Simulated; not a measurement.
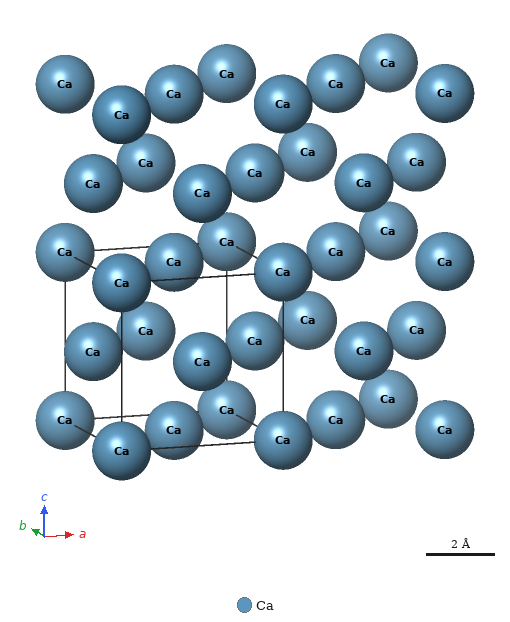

*The structure as given in the input (spheres-only view of the cell 4 times as large as that of the calculation, set on its symmetry axes, repeated 2 × 1 × 2, seen slightly off an axis). An atom can appear more than once, as a periodic image.*

**Single-point calculation of Ca**

The run: single-point calculation of Ca (1 atom in the cell). Method and program: DFT, PBE, PAW with the program's default frozen-core files, scalar-relativistic, no spin polarisation.

Its volume is 0.79 times that of the source entry. It belongs to a series of runs on one base structure; here: volume scaled by 0.786, to set the pressure.

**What the program printed**
```
Engine: dft, x86_64-unknown-linux-gnu
Pseudopotentials: kind: paw
Pseudopotential: Ca, paw, valence charge 10, recommended cutoff 420 eV (normal), Ca.paw
Functional definition: PBE
  parameter kappa = 0.804
  parameter beta = 0.06672455060314922
  exchange = pbe_x(kappa = kappa, mu = beta*pi^2/3)
  correlation = pbe_c(beta = beta)
Crystal: 1 atoms, lattice volume = 33.148 Å³
Basis set: ecut = 420 eV, 645 PW (Γ), exchange–correlation on 50×50×50 points (8 copies of the dense FFT grid, shifted against one another)
Bands: 9, of which v1, the nominal top of the filled ones, is band 5 counted from 1 (4 counted from 0)
Symmetry: 48 space group operations
Space group: Fm-3m (ITA 225), of the structure as read, at distance tolerance 3.2e-5 Å
k-points: 84 of 2197
Non-local potential: Ca, projectors of the file, l = 0: 3, l = 1: 2, l = 2: 2
PAW form: soft (Blöchl's): semilocal exchange-correlation on the pseudo side does not see the compensation charge
PAW one-centre angular grid: Ca, 110 points (default); XC on 64 Gauss nodes
Initial density: superposition of atomic densities (neutral atoms: chi_scale 0, normalization atom), corrected by the library's trained network
Initial wavefunctions: pseudopotential atomic-orbital guess
Functional: x = pbe(κ = 0.804, μ = 0.2195149727645171), c = pbe(β = 0.06672455060314922)
SCF iter   1: F=—  HF=-1816.727170 eV  |F-HF|=—  |Δ(HF+E_count)|=         —  Δρ=1.16e-3  dr2=3.46e-4  ethr=1.77e-3  ⟨swp⟩=6.0  Hψ=6105  notcnv=0
preconditioner: auto → none  [metal: Δε(μ)=0.061 eV  Ē_g=3.965 eV  σ=0.080 eV  W_gap=0.19  n_scr=8 (ndim 8)  ℏωp=9.1 eV  f_vac=0.000  D(μ)=1.06/eV (n_scr^D=8)  sad-step TF]
SCF iter   2: F=—  HF=-1816.727235 eV  |F-HF|=—  |Δ(HF+E_count)|=   6.57e-5  Δρ=7.30e-4  dr2=1.53e-4  ethr=3.46e-6  ⟨swp⟩=2.2  Hψ=1830  notcnv=0
SCF iter   3: F=—  HF=-1816.727348 eV  |F-HF|=—  |Δ(HF+E_count)|=   1.13e-4  Δρ=9.59e-5  dr2=1.85e-6  ethr=1.53e-6  ⟨swp⟩=2.1  Hψ=868  notcnv=0
SCF iter   4: F=—  HF=-1816.727351 eV  |F-HF|=—  |Δ(HF+E_count)|=   2.56e-6  Δρ=1.66e-5  dr2=6.85e-8  ethr=1.85e-8  ⟨swp⟩=2.3  Hψ=1176  notcnv=0
iter 5 did not close the SCF: its close was put off for the readings that it lacked (scf_convergence_deferred on its scf_iter line)
SCF iter   5: F=-1816.727351 eV  HF=-1816.727351 eV  |F-HF|=1.03e-9  |Δ(HF+E_count)|=   1.32e-8  Δρ=3.57e-6  dr2=3.30e-9  ethr=6.85e-10  ⟨swp⟩=2.4  Hψ=1184  notcnv=0
SCF iter   6: F=-1816.727351 eV  HF=-1816.727351 eV  |F-HF|=6.46e-11  |Δ(HF+E_count)|=  7.00e-11  Δρ=9.93e-7  dr2=1.81e-10  ethr=3.30e-11  ⟨swp⟩=1.6  Hψ=2325  notcnv=0
SCF 1 converged in 6 iterations: F = -1816.727351 eV  dr2 = 1.81e-10
  greatest PAW one-centre occupation: 0.996 electrons in one spin orbital (limit 2), on the Ca atom at site 0 (counted from 0), in its partial waves of l = 0
SCF converged after 6 iterations
Free energy (F): -1816.727351 eV
Harris-Foulkes:  -1816.727351 eV  (|F-HF|=6.46e-11)
Internal energy: -1816.705216 eV  (E = F + TS)
E sigma→0 (E₀):  -1816.716283 eV
Entropy (-TS):   -0.022135 eV (-22.135 meV/atom)
Fermi energy:    6.848329 eV
--- Per-component energies (eV) ---
  E_band       = -152.336790
  E_kinetic    = 278.369127
  E_local      = -773.551485  (includes V_loc(G=0)·N_el)
  E_nonlocal   = 64.099752
  E_hartree    = 257.133708
  E_xc         = -136.994218
  E_vxc        = -170.868081  (∫ρ·V_xc dr)
  E_paw        = -858.407251  (= ΣΔE_a)
  E_vpaw       = -64.653584  (= ΣTr[D̂ρ^β])
  E_aug_tail   = -0.000006  (compensation charges beyond the density's cutoff)
  E_ewald      = -647.354844
  E_smearing   = -0.022135  (= −TS)
  E_closure    = 0.000000  (closes the sum)
  Σ components = -1816.727351   (vs F -1816.727351, Δ=0.00e0)
--- Forces (eV/Å), atoms counted from 1 ---
  atom   1  Ca     0.00000000     0.00000000     0.00000000
  max |Σ_I F_I| component: 2.26e-32 eV/Å
--- Stress (GPa, compression-positive) ---
        6.126591       0.000000      -0.000000
        0.000000       6.126591      -0.000000
       -0.000000       0.000000       6.126591
  P = ⅓ Tr σ = 6.1266 GPa (61.266 kbar)
--- Band table (eV; the first three rows and the last of 84) ---
  k-point 0: bands = ["-34.6666", "-15.5257", "-15.5257", "-15.5257", "2.3971", "9.4676", "9.4676", "9.4676", "10.8779"]
  k-point 1: bands = ["-34.6642", "-15.5450", "-15.5282", "-15.5282", "2.5220", "9.3265", "9.5184", "9.5184", "10.8298"]
  k-point 2: bands = ["-34.6578", "-15.5978", "-15.5349", "-15.5349", "2.8863", "8.9627", "9.6262", "9.6262", "10.7523"]
  k-point 83: bands = ["-34.6127", "-15.7496", "-15.7222", "-15.6402", "6.8090", "7.5954", "7.6802", "10.0384", "11.9435"]
```

This output came from the following input.

**The input**
```yaml
crystal:
  lattice:
    - [0.0, 2.5496213202, 2.5496213202]
    - [2.5496213202, 0.0, 2.5496213202]
    - [2.5496213202, 2.5496213202, 0.0]
  atoms:
    - { symbol: Ca, position: [0.0, 0.0, 0.0] }
kpoints:
  mp_grid: { grid: [13, 13, 13] }
scf:
  occupations: { method: fermi_dirac, width: 0.08 }
hamiltonian:
  xc: pbe
  pseudopotentials: { kind: paw }
output:
  forces: true
  stress: true
  eigenvalues: true
```

Launched with:
```bash
dft run input.yaml --threads 1 --pin off --max-ram 3584MiB --backend cpu --events-out ev --progress --plain --runs-dir out
```

**Summary**

- outcome: converged
- space group (tolerance 0.01 Å): Fm-3m (225)
- electrons treated: 10
- free energy: −1816.7274 eV
- Fermi energy: 6.848 eV
- pressure: 6.13 GPa
- largest force (length of the vector): under 0.001 eV/Å
- hardware: 1 thread of AMD EPYC (Zen 3), 64 GiB of memory available, shared host
- wall time: 1 s
- peak memory: 0.34 GiB

**Remarks**

The cell is under a pressure of 6.1 GPa at this level, so it is not at its equilibrium volume.
